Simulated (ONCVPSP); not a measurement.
**Pseudopotential generation for Te**

System: tellurium (Te, Z = 52), core [Kr] 4d10, reference valence 5s2 5p4, valence charge 6.
Method: ONCV potential, revPBE, scalar-relativistic, made with ONCVPSP 4.0.1.

**Input file**
```
# ATOM AND REFERENCE CONFIGURATION
# atsym  z   nc   nv     iexc    psfile
  Te 52.00    9    2  -102130      upf
#
#   n    l    f
    1    0    2.00
    2    0    2.00
    2    1    6.00
    3    0    2.00
    3    1    6.00
    3    2   10.00
    4    0    2.00
    4    1    6.00
    4    2   10.00
    5    0    2.00
    5    1    4.00
#
# PSEUDOPOTENTIAL AND OPTIMIZATION
# lmax
    2
#
#   l,   rc,      ep,       ncon, nbas, qcut
    0    1.45    0.00    4    9    5.20
    1    2.30    0.00    4    7    4.00
    2    2.35    0.14    4    8    4.90
#
# LOCAL POTENTIAL
# lloc, lpopt,  rc(5),   dvloc0
    4    5    1.20    0.00
#
# VANDERBILT-KLEINMAN-BYLANDER PROJECTORs
# l, nproj, debl
    0    1    1.50
    1    2    0.90
    2    2    0.90
#
# MODEL CORE CHARGE
# icmod, fcfact, rcfact
    3    2.25    1.25
#
# LOG DERIVATIVE ANALYSIS
# epsh1, epsh2, depsh
   -2.00    5.00    0.02
#
# OUTPUT GRID
# rlmax, drl
    6.00    0.01
#
# TEST CONFIGURATIONS
# ncnf
    4
# nvcnf
#   n    l    f
    2
    5    0    2.00
    5    1    3.00
#
    2
    5    0    2.00
    5    1    2.00
#
    2
    5    0    2.00
    5    1    1.00
#
    2
    5    0    0.00
    5    1    6.00
#
```

Command:
```bash
oncvpsp.x < Te.dat > Te.out
```

**Log (extracts)**
```
ONCVPSP  (Optimized Norm-Conservinng Vanderbilt PSeudopotential)
scalar-relativistic version 4.0.1

#   n    l    f        energy (Ha)
    1    0    2.00    -1.1623975E+03
    2    0    2.00    -1.7825344E+02
    2    1    6.00    -1.5999899E+02
    3    0    2.00    -3.5474068E+01
    3    1    6.00    -2.9541601E+01
    3    2   10.00    -2.0579394E+01
    4    0    2.00    -6.0415437E+00
    4    1    6.00    -4.2042804E+00
    4    2   10.00    -1.5296912E+00
    5    0    2.00    -5.5295595E-01
    5    1    4.00    -2.1720446E-01

Reference configufation results
  iterations    25
  all-electron total energy (Ha)   -6.79472493D+03

Begin loop to  construct optimized pseudo wave functions
and semi-local pseudopoentials for all angular momenta

Calculating optimized projector #   1

 for l=   0

    Fraction of norm inside rc  0.169866
    Optimizing pswf for qcut=   5.21 a_B^-1,  ecut=  13.55 Ha

optimize: ERROR ps0norm > uunorm, code will stop
```

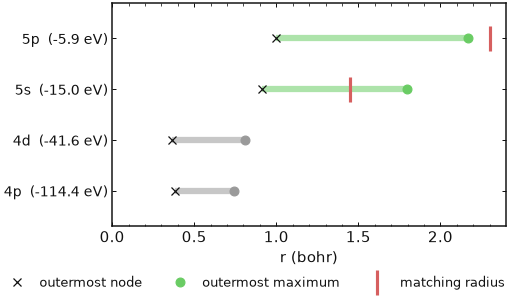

Fig. 1: Outer shells of the all-electron reference atom: each bar runs from the outermost node (or the nucleus) to the outermost maximum of u(r); the tick is the radius chosen for the pseudo-wave. Shells without a tick have no pseudo-wave of their own. Levels, nodes and maxima are from ld1.x, scalar-relativistic.

- Radii against the shells: 5s: 1.45 bohr, between node and maximum; 5p: 2.30 bohr, outside the maximum.

**Outcome**

| quantity | value |
| --- | --- |
| outcome | ended with an error |
| hardware | 1 CPU thread, shared host |
| wall time | 0.89 s |

**Diagnosis**

The generator stopped with the message “optimize: ERROR ps0norm > uunorm, code will stop”. In words: the continuity conditions at rc already need more norm inside rc than the all-electron wave has, so norm conservation cannot be met. It was at work on the s channel when it stopped.
